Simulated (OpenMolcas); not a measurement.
**NH3S (Thiohydroxylamine), step by step**

We compute a single-point energy (UHF/STO-3G), then a single-point energy (CASSCF(2,2)/STO-3G), then a single-point energy (CASPT2(2,2)/STO-3G), then a single-point energy (SC-NEVPT2(2,2)/STO-3G), then a single-point energy (MRCI(2,2)/STO-3G) of NH3S (Thiohydroxylamine). 

The calculation is run with OpenMolcas 26.06.

3 further runs of the same task are left out: 1 for a known fault of the program, 1 that didn't finish, 1 set aside as unsound or not needed.

## Step 1: Starting point

NH3S has 5 atoms, charge 0, and is taken as a singlet. As SMILES, `NS`. The N1–H3 distance was set to 2.537 Å, away from the relaxed value. At this shape a bond of the SMILES string is far longer than usual.

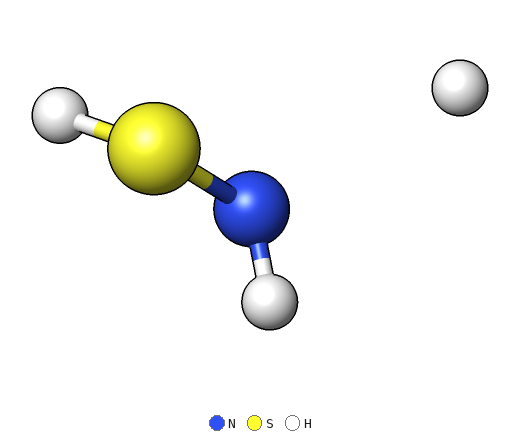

Viewed from a chosen angle; nitrogen blue, sulfur yellow, hydrogen white.

## Step 2: The energy at UHF/STO-3G (run 1)

The input, step1.inp:

```
* H3NS Hartree-Fock
>>> EXPORT MOLCAS_PRINT=2

&GATEWAY
 BasLib=$CurrDir
 Coord
 5
 angstrom
 N       -0.429453       0.682502      -1.142370
 S       -0.098423       2.144272      -0.300340
 H        0.015040      -1.300690       0.375430
 H       -1.402683       0.665182      -1.429880
 H        0.848747       2.568342      -1.145530
 Basis=STO-3G
 Group=NoSym

&SEWARD

&SCF
 UHF
 Scramble=0.25
 PrOrbitals=1 1
```

The basis set STO-3G is read from a file made from the Basis Set Exchange's data (not shown).

Launch:

```console
export MOLCAS_MEM=1860
pymolcas step1.inp > step1.log
```

Output:

```text
--- Start Module: gateway ---
[...]
--- Stop Module: gateway /rc=_RC_ALL_IS_WELL_ ---
--- Start Module: seward ---
[...]
      Basis functions           17
--- Stop Module: seward /rc=_RC_ALL_IS_WELL_ ---
--- Start Module: scf ---
[...]
       Convergence after  22 Iterations
[...]
::    Total SCF energy                               -448.4749975671
[...]
      Total spin, S                                     0.6197281272
[...]
      Total electronic charge=   26.000000
      Total            charge=   -0.000000
[...]
      Dipole Moment (debye):
      Origin of the operator (angstrom)=   -0.1980    1.6340   -0.5677
                   X= -7.0429E-01               Y=  9.6197E-01               Z= -4.1108E-01           Total=  1.2611E+00
      Quadrupole Moment (debye*angstrom):
[...]
--- Stop Module: scf /rc=_RC_ALL_IS_WELL_ ---
[...]
```

Run time: 1.9 s. Hardware: 1 thread of Arm Neoverse V1, shared host; peak memory 0.37 GiB.

## Step 3: The energy at CASSCF(2,2)/STO-3G (run 2)

The input, step2.inp:

```
>>> EXPORT MOLCAS_PRINT=2

&GATEWAY
  BasLib=$CurrDir
  Coord
  5
  angstrom
  N       -0.429453       0.682502      -1.142370
  S       -0.098423       2.144272      -0.300340
  H        0.015040      -1.300690       0.375430
  H       -1.402683       0.665182      -1.429880
  H        0.848747       2.568342      -1.145530
  Basis=STO-3G
  Group=NoSym

&SEWARD

&RASSCF
  FileOrb=$CurrDir/step1.UnaOrb
  Spin=1
  Nactel=2 0 0
  Inactive=12
  Ras2=2
  OrbListing=Nothing
  OrbAppear=Compact
```

The basis set STO-3G is read from a file made from the Basis Set Exchange's data (not shown).

Launch:

```console
export MOLCAS_MEM=1860
pymolcas step2.inp > step2.log
```

Output:

```text
--- Start Module: gateway ---
[...]
--- Stop Module: gateway /rc=_RC_ALL_IS_WELL_ ---
--- Start Module: seward ---
[...]
      Basis functions           17
--- Stop Module: seward /rc=_RC_ALL_IS_WELL_ ---
--- Start Module: rasscf ---
[...]
      Number of active orbitals                  2
[...]
      Spin quantum number                      0.0
[...]
      Active orbitals                            2
[...]
      Number of CSFs                             3
[...]
      Number of root(s) required                 1
[...]
      Convergence after 10 iterations
[...]
      printout of CI-coefficients larger than  0.05 for root  1
      energy=    -448.474581
      conf/sym  11     Coeff  Weight
             1  20  -0.77332 0.59803
             3  02   0.63401 0.40197
      Natural orbitals and occupation numbers for root  1
      sym 1:   1.196051   0.803949
      ************************************************************************************************************************
      *                                                    Final results                                                     *
[...]
::    RASSCF root number  1 Total energy:   -448.47458057
[...]
      Total electronic charge=   26.000000
      Total            charge=   -0.000000
[...]
      Dipole Moment (debye):
      Origin of the operator (angstrom)=   -0.1980    1.6340   -0.5677
                   X= -7.0726E-01               Y=  9.3309E-01               Z= -3.7479E-01           Total=  1.2294E+00
      Quadrupole Moment (debye*angstrom):
[...]
--- Stop Module: rasscf /rc=_RC_ALL_IS_WELL_ ---
[...]
```

Wall time 1.7 s (1 thread of Arm Neoverse V1, shared host); peak memory 0.37 GiB.

## Step 4: The energy at CASPT2(2,2)/STO-3G (run 3)

The input, step3.input:

```
&GATEWAY
  BasLib = $CurrDir
  Coord
  5
  angstrom
  N       -0.429453       0.682502      -1.142370
  S       -0.098423       2.144272      -0.300340
  H        0.015040      -1.300690       0.375430
  H       -1.402683       0.665182      -1.429880
  H        0.848747       2.568342      -1.145530
  Basis = STO-3G
  Group = NoSym

&SEWARD

&RASSCF
  FileOrb = $CurrDir/step2.RasOrb
  Spin = 1
  Nactel = 2 0 0
  Inactive = 12
  Ras2 = 2
  OrbListing = Nothing
  OrbAppear = Compact

&CASPT2
  Imaginary = 0.1
  Frozen = 6
```

The basis set STO-3G is read from a file made from the Basis Set Exchange's data (not shown).

Launch:

```console
export MOLCAS_MEM=1860
pymolcas step3.input > step3.log
```

Output:

```text
--- Start Module: gateway ---
[...]
--- Stop Module: gateway /rc=_RC_ALL_IS_WELL_ ---
[...]
      Basis functions           17
[...]
--- Start Module: rasscf ---
[...]
      Number of active orbitals                  2
[...]
      Spin quantum number                      0.0
[...]
      Active orbitals                            2
[...]
      Number of CSFs                             3
[...]
      Number of root(s) required                 1
[...]
      Convergence after  4 iterations
[...]
      printout of CI-coefficients larger than  0.05 for root  1
      energy=    -448.474581
      conf/sym  11     Coeff  Weight
             1  20  -0.77332 0.59803
             3  02   0.63401 0.40197
      Natural orbitals and occupation numbers for root  1
      sym 1:   1.196051   0.803949
      ************************************************************************************************************************
      *                                                    Final results                                                     *
[...]
::    RASSCF root number  1 Total energy:   -448.47458057
[...]
      Total electronic charge=   26.000000
      Total            charge=   -0.000000
[...]
      Dipole Moment (debye):
      Origin of the operator (angstrom)=   -0.1980    1.6340   -0.5677
                   X= -7.0726E-01               Y=  9.3309E-01               Z= -3.7478E-01           Total=  1.2294E+00
      Quadrupole Moment (debye*angstrom):
[...]
--- Stop Module: rasscf /rc=_RC_ALL_IS_WELL_ ---
--- Start Module: caspt2 ---
[...]
      E2 (Variational):          -0.0579526031
      Total energy:            -448.5325331701
[...]
      Reference weight:           0.97193
[...]
::    CASPT2 Root  1     Total energy:   -448.53253317
[...]
--- Stop Module: caspt2 /rc=_RC_ALL_IS_WELL_ ---
[...]
```

It took 1.6 s on 1 thread of Arm Neoverse V1, shared host; peak memory 0.37 GiB.

## Step 5: The energy at SC-NEVPT2(2,2)/STO-3G (run 4)

The input, step4.inp:

```
* H3NS NEVPT2

&gateway
  baslib=$CurrDir
  coord
  5
  angstrom
  N       -0.429453       0.682502      -1.142370
  S       -0.098423       2.144272      -0.300340
  H        0.015040      -1.300690       0.375430
  H       -1.402683       0.665182      -1.429880
  H        0.848747       2.568342      -1.145530
  basis=STO-3G
  group=NoSym

&seward

&rasscf
  fileorb=$CurrDir/step2.RasOrb
  spin=1
  nactel=2 0 0
  inactive=12
  ras2=2
  orblisting=Nothing
  orbappear=Compact

&caspt2
  sc-nevpt2
  frozen=6
```

The basis set STO-3G is read from a file made from the Basis Set Exchange's data (not shown).

Launch:

```console
export MOLCAS_MEM=1860
pymolcas step4.inp > step4.log
```

Output:

```text
--- Start Module: gateway ---
[...]
--- Stop Module: gateway /rc=_RC_ALL_IS_WELL_ ---
[...]
      Basis functions           17
[...]
--- Start Module: rasscf ---
[...]
      Number of active orbitals                  2
[...]
      Spin quantum number                      0.0
[...]
      Active orbitals                            2
[...]
      Number of CSFs                             3
[...]
      Number of root(s) required                 1
[...]
      Convergence after  4 iterations
[...]
      printout of CI-coefficients larger than  0.05 for root  1
      energy=    -448.474581
      conf/sym  11     Coeff  Weight
             1  20  -0.77332 0.59803
             3  02   0.63401 0.40197
      Natural orbitals and occupation numbers for root  1
      sym 1:   1.196051   0.803949
      ************************************************************************************************************************
      *                                                    Final results                                                     *
[...]
::    RASSCF root number  1 Total energy:   -448.47458057
[...]
      Total electronic charge=   26.000000
      Total            charge=   -0.000000
[...]
      Dipole Moment (debye):
      Origin of the operator (angstrom)=   -0.1980    1.6340   -0.5677
                   X= -7.0726E-01               Y=  9.3309E-01               Z= -3.7478E-01           Total=  1.2294E+00
      Quadrupole Moment (debye*angstrom):
[...]
--- Stop Module: rasscf /rc=_RC_ALL_IS_WELL_ ---
--- Start Module: caspt2 ---
[...]
      E2 (Variational):          -0.0573631602
[...]
      E2 (Variational):          -0.0573211019
      Total energy:            -448.5319016689
[...]
      Reference weight:           0.97257
[...]
::    SC-NEVPT2 Root  1     Total energy:   -448.53190167
[...]
--- Stop Module: caspt2 /rc=_RC_ALL_IS_WELL_ ---
[...]
```

Wall time 1.6 s (1 thread of Arm Neoverse V1, shared host); peak memory 0.37 GiB.

## Step 6: The energy at MRCI(2,2)/STO-3G (run 5)

The input, step5.input:

```
&GATEWAY
  BasLib=$CurrDir
  Coord
  5
  angstrom
  N       -0.429453       0.682502      -1.142370
  S       -0.098423       2.144272      -0.300340
  H        0.015040      -1.300690       0.375430
  H       -1.402683       0.665182      -1.429880
  H        0.848747       2.568342      -1.145530
  Basis=STO-3G
  Group=NoSym

&SEWARD

&RASSCF
  FileOrb=$CurrDir/step2.RasOrb
  Spin=1
  Nactel=2 0 0
  Inactive=12
  Ras2=2
  OrbListing=Nothing
  OrbAppear=Compact

&MOTRA
  LumOrb
  Frozen=6

&GUGA
  Electrons=14
  Spin=1
  Inactive=6
  Active=2
  CIAll=1

&MRCI
  SDCI
```

The basis set STO-3G is read from a file made from the Basis Set Exchange's data (not shown).

Launch:

```console
export MOLCAS_MEM=1860
pymolcas step5.input > step5.log
```

Output:

```text
--- Start Module: gateway ---
[...]
--- Stop Module: gateway /rc=_RC_ALL_IS_WELL_ ---
[...]
      Basis functions           17
[...]
      Number of active orbitals                  2
[...]
      Spin quantum number                      0.0
[...]
      Active orbitals                            2
[...]
      Number of CSFs                             3
[...]
      Number of root(s) required                 1
[...]
      Convergence after  4 iterations
[...]
      printout of CI-coefficients larger than  0.05 for root  1
      energy=    -448.474581
      conf/sym  11     Coeff  Weight
             1  20  -0.77332 0.59803
             3  02   0.63401 0.40197
      Natural orbitals and occupation numbers for root  1
      sym 1:   1.196051   0.803949
      ************************************************************************************************************************
      *                                                    Final results                                                     *
[...]
::    RASSCF root number  1 Total energy:   -448.47458057
[...]
      Dipole Moment (debye):
      Origin of the operator (angstrom)=   -0.1980    1.6340   -0.5677
                   X= -7.0726E-01               Y=  9.3309E-01               Z= -3.7478E-01           Total=  1.2294E+00
      Quadrupole Moment (debye*angstrom):
[...]
--- Start Module: guga ---
[...]
--- Stop Module: guga /rc=_RC_ALL_IS_WELL_ ---
[...]
       (But an ACPF correction will be computed)
       USE THE DEFAULT ACPF G-VALUE GFAC=  0.14285714285714285
[...]
                      CI ENERGY:  -448.55393551
[...]
                ACPF CORRECTION:    -0.00436945
[...]
      Total electronic charge=   26.000000
      Total            charge=   -0.000000
[...]
     ACPF CORRECTION:     -0.00436945
[...]
  CI State   1     Total energy:   -448.55393551     QDav:     -0.00514490     QACPF:     -0.00436945
[...]
```

Wall time 1.8 s (1 thread of Arm Neoverse V1, shared host); peak memory 0.37 GiB.

## Step 7: Summary of results

```
                                                    quantity          value
                             run 1, UHF/STO-3G: total energy  -448.47500 Eh
                            run 1, UHF/STO-3G: dipole moment         1.26 D
                              run 1, UHF/STO-3G: HOMO energy       -7.21 eV
                              run 1, UHF/STO-3G: LUMO energy        8.29 eV
                            run 1, UHF/STO-3G: HOMO–LUMO gap       15.50 eV
                                     run 1, UHF/STO-3G: ⟨S²⟩          1.004
                     run 2, CASSCF(2,2)/STO-3G: total energy  -448.47458 Eh
   run 2, CASSCF(2,2)/STO-3G: dipole moment (CASSCF density)         1.23 D
                     run 3, CASPT2(2,2)/STO-3G: total energy  -448.53253 Eh
   run 3, CASPT2(2,2)/STO-3G: dipole moment (CASSCF density)         1.23 D
                  run 4, SC-NEVPT2(2,2)/STO-3G: total energy  -448.53190 Eh
run 4, SC-NEVPT2(2,2)/STO-3G: dipole moment (CASSCF density)         1.23 D
                       run 5, MRCI(2,2)/STO-3G: total energy  -448.55394 Eh
     run 5, MRCI(2,2)/STO-3G: dipole moment (CASSCF density)         1.23 D
```

**Reading.** ⟨S²⟩ (run 1, UHF/STO-3G) is 1.00 where a pure singlet has 0.00: the reference is spin-contaminated. Mulliken charges (run 2, CASSCF(2,2)/STO-3G) run from -0.31 on N1 to +0.18 on S2; they depend strongly on the basis.
